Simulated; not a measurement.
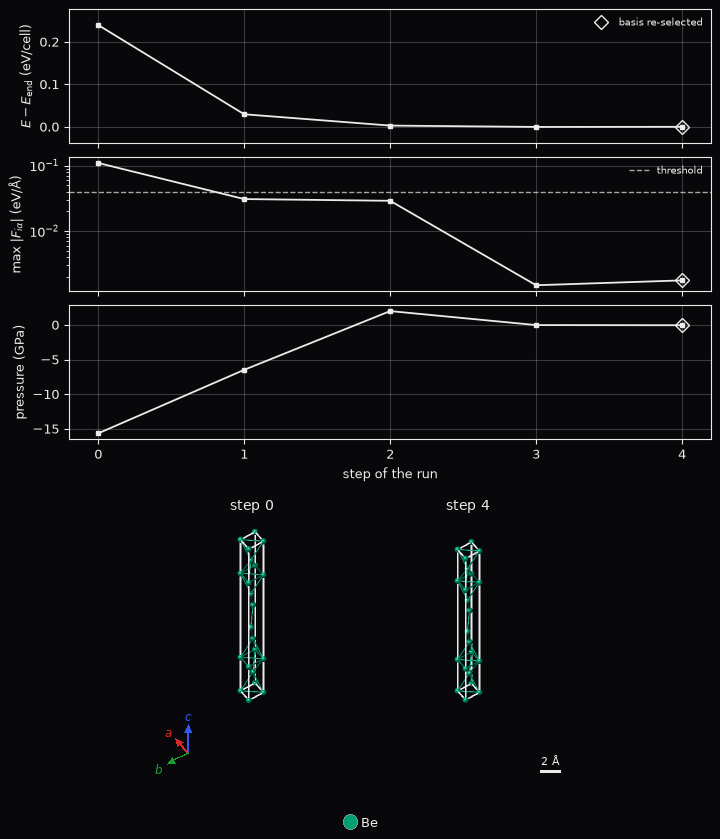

First and last geometry of a relaxation of a crystal of Be (built on the samarium (9R)_166 type) (coarse preliminary run), with the history of the run. A ball-and-stick model of the conventional cell (3 times the calculation's cell), seen from a free direction. Lengths and directions refer to the drawn axes.

Case: samarium (9R) type (R-3m, No. 166).

Method: DFT PBEsol, scalar-relativistic, plane waves, PAW.

Input
```yaml
crystal:
  lattice:
    - [1.1823217655, 0.6826137895, 5.7140869046]
    - [-1.1823217655, 0.6826137895, 5.7140869046]
    - [0.0, -1.3652275791, 5.7140869046]
  atoms:
    - { symbol: Be, position: [0.0, 0.0, 0.0] }
    - { symbol: Be, position: [0.22222, 0.22222, 0.22222] }
    - { symbol: Be, position: [0.77778, 0.77778, 0.77778] }
basis:
  ecutwfc: 420
kpoints:
  mp_grid: { grid: [9, 9, 9] }
hamiltonian:
  xc: pbesol
scf:
  occupations: { method: gaussian, width: 0.1 }
  lower_state_search: "off"
output:
  forces: true
  stress: true
  eigenvalues: true
relax:
  adjacent_minimum: "off"
  f_tol: 0.04
  max_steps: 70
  cell: { stress_tol: 0.4 }
```

**Read the history and describe the run.**

It converged. The largest moves relative to the cell, 0.009 Å, are those of Be2 and Be3. Be2 goes along −c. The drawn cell changes as follows: a = b 2.365 → 2.252 Å (−4.7 %), c 17.142 → 16.033 Å (−6.5 %); the volume changes by −15.1 %. Among the contacts that change: Be2–Be3 2.343 → 2.190 Å, Be1–Be2 2.343 → 2.213 Å, Be1–Be1 2.365 → 2.252 Å. The space group stays R-3m (No. 166). The energy falls by 0.240 eV per cell of the calculation in 3 accepted moves (4 points after the start). Largest force component: 0.11 eV/Å at the start, 0.0018 eV/Å at the end. The pressure goes from −15.66 to −0.05 GPa. The SCF was repeated once at an unchanged geometry on a basis and grid sized afresh for the cell, which shifted the energy by 0.3 meV per cell of the calculation at most.

The PBEsol cell relaxation behind this (3 atoms in its input) took 7 s (wall time) on one thread (processor not recorded). The program was a development build.
